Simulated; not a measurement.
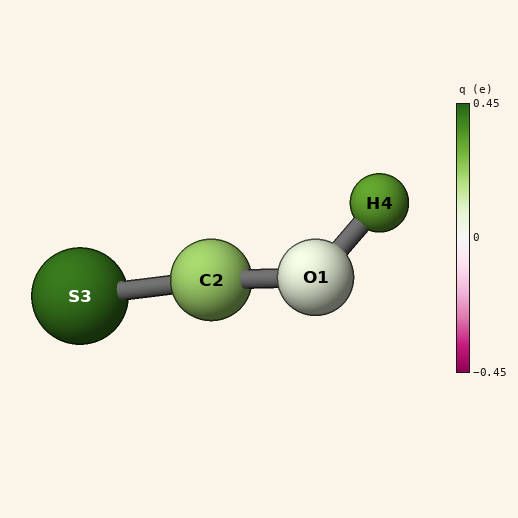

Atoms are coloured by their Mulliken charges. State: charge +1, singlet. The computed structure is the end point of a PBE-D4/def2-SVP optimisation. No frequency run is at hand to confirm it as a minimum. Level of theory: RKS PBE-D4/def2-SVP.

**Which atom carries the highest charge (most positive or least negative)?**

S3 (0.41 e).

**And the lowest?**

O1 (0.06 e).

List the Mulliken charges.

```json
{"atom": "O1", "value (e)": "0.06"}
{"atom": "C2", "value (e)": "0.21"}
{"atom": "S3", "value (e)": "0.41"}
{"atom": "H4", "value (e)": "0.32"}
```

Mulliken values depend strongly on the basis set and can even reverse the polarity of a bond.

Timing: the run behind this (4 atoms in its input) needed 5.5 s on 2 threads of Arm Neoverse V2. The host was shared, so the time is rough. The program was a development build.
